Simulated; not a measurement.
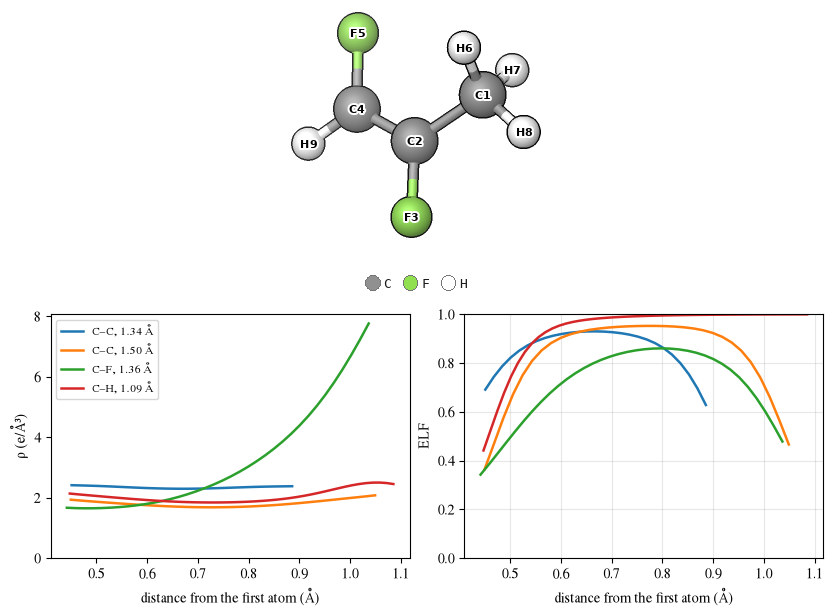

C3H4F2 (SMILES CC(F)=CF). Electron density and electron localisation function along straight lines between neighbouring atoms. The curves leave out the atomic cores. The structure is drawn too.

Not at a stationary point (largest force 1.1 eV/Å).

All numbers below come from SCF LDA, Gaussian basis.

```yaml
atoms:
  - { symbol: C, position_ang: [1.1177, 0.1529, -0.0152] }
  - { symbol: C, position_ang: [-0.2126, -0.5326, 0.0695] }
  - { symbol: F, position_ang: [-0.2568, -1.8796, 0.2476] }
  - { symbol: C, position_ang: [-1.3560, 0.1539, -0.0265] }
  - { symbol: F, position_ang: [-1.3525, 1.5021, -0.2049] }
  - { symbol: H, position_ang: [1.2123, 0.9000, 0.8011] }
  - { symbol: H, position_ang: [1.2204, 0.6621, -0.9967] }
  - { symbol: H, position_ang: [1.9338, -0.5926, 0.0872] }
  - { symbol: H, position_ang: [-2.3063, -0.3662, 0.0380] }
```

Question: What can be read from the curves?

Answer: C–C (1.34 Å): ρ is about 2.3 e/Å³ halfway; the ELF peaks at about 0.95 between the atoms: a short, multiple covalent bond.
C–C (1.50 Å): the density is about 1.7 e/Å³ at the midpoint; the ELF peaks at about 0.95 between the atoms (a covalent bond).
C–F (1.36 Å): the density is about 2.1 e/Å³ at the midpoint, with its minimum of 1.6 e/Å³ about 0.5 Å from C; the ELF peaks at about 0.85 between the atoms (a shared but strongly polarised pair).
C–H (1.09 Å): the density is about 2 e/Å³ at the midpoint; the ELF climbs to about 1 towards the hydrogen, as it does in any bond to H; an ordinary covalent bond to hydrogen.

The run behind this (9 atoms in its input) took 1.3 s of wall time on one thread of Arm Neoverse V2. The host was shared, and the program was a development build.
